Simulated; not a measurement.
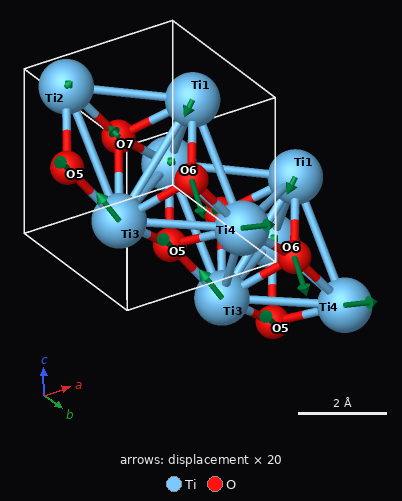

This is a relaxation of solid Ti4O3 (a generated structure, set up in P1) (coarse preliminary run). The starting structure is drawn; green arrows show the displacements (the part carried along by the change of the cell is left out), 20 times their true length.

Style: ball-and-stick. Shown: the cell of the calculation, repeated 1 × 2 × 1 with one cell outlined, from a free direction.

Level of theory: DFT PBE, scalar-relativistic, plane waves, PAW.

The input:
```yaml
crystal:
  lattice:
    - [-4.0750395678, 0.0196857977, 0.6514747272]
    - [0.0171801688, -4.1853667842, 0.1263609104]
    - [0.7928626, 0.1416096468, 4.3065816295]
  atoms:
    - { symbol: Ti, position: [0.7893314536, 0.4991484915, 0.8132558785] }
    - { symbol: Ti, position: [0.2830032195, 0.0007634437, 0.8086540038] }
    - { symbol: Ti, position: [0.2865197399, 0.5097448094, 0.2306635148] }
    - { symbol: Ti, position: [0.781540652, 0.9902327817, 0.2662526925] }
    - { symbol: O, position: [0.2828098355, 0.0092762788, 0.3199529863] }
    - { symbol: O, position: [0.7880375041, 0.4900901021, 0.3237001242] }
    - { symbol: O, position: [0.2887575956, 0.5007440927, 0.7375207999] }
basis:
  ecutwfc: 420
kpoints:
  mp_grid: { grid: [4, 4, 4] }
hamiltonian:
  xc: pbe
scf:
  occupations: { method: gaussian, width: 0.1 }
  lower_state_search: "off"
output:
  forces: true
  stress: true
  eigenvalues: true
relax:
  adjacent_minimum: "off"
  f_tol: 0.04
  max_steps: 70
  cell: { stress_tol: 0.4 }
```

Run as
```bash
dft run input.yaml --threads 1 --pin off --max-ram 2560MiB --backend cpu --events-out ev --progress --plain --runs-dir out
```

### Describe the change and its energy.

O6 moves most relative to the cell: 0.052 Å along [−1 3 −2]. Largest moves by element: O 0.052 Å, Ti 0.048 Å. Cell: a 4.127 → 4.182 Å (+1.3 %), b 4.187 → 4.184 Å (−0.1 %), c 4.381 → 4.352 Å (−0.7 %), β 91.3° → 90.1°, γ 90.2° → 90.0°. Volume +0.6 %. Some distances before and after: Ti3–Ti4 2.863 → 2.962 Å, Ti1–Ti3 2.717 → 2.792 Å, Ti1–Ti4 3.203 → 3.142 Å, Ti2–Ti4 2.839 → 2.898 Å. Bond angles that change, for instance: Ti3–O6–Ti3 157.2° → 160.7°, Ti3–O5–Ti4 85.8° → 89.1°, Ti1–O6–Ti3 77.3° → 80.2°. The space group (tolerance 0.01 Å) goes from P1 (No. 1) to P4mm (No. 99). Over 4 accepted moves (5 points after the start) the energy falls by 7.9 meV per atom. Largest force component: 0.31 eV/Å at the start, 0.0084 eV/Å at the end. The pressure goes from 1.63 to 0.02 GPa. The SCF was repeated once at an unchanged geometry on a basis and grid sized afresh for the cell, which shifted the energy by 0.3 meV per atom at most. The run took 30 s on 1 thread of Intel(R) Xeon(R) 6975P-C (Granite Rapids), with other jobs on the host, peak memory 0.41 GiB.

Limits of the set-up: the k-point mesh is coarse for a cell with partly filled bands.
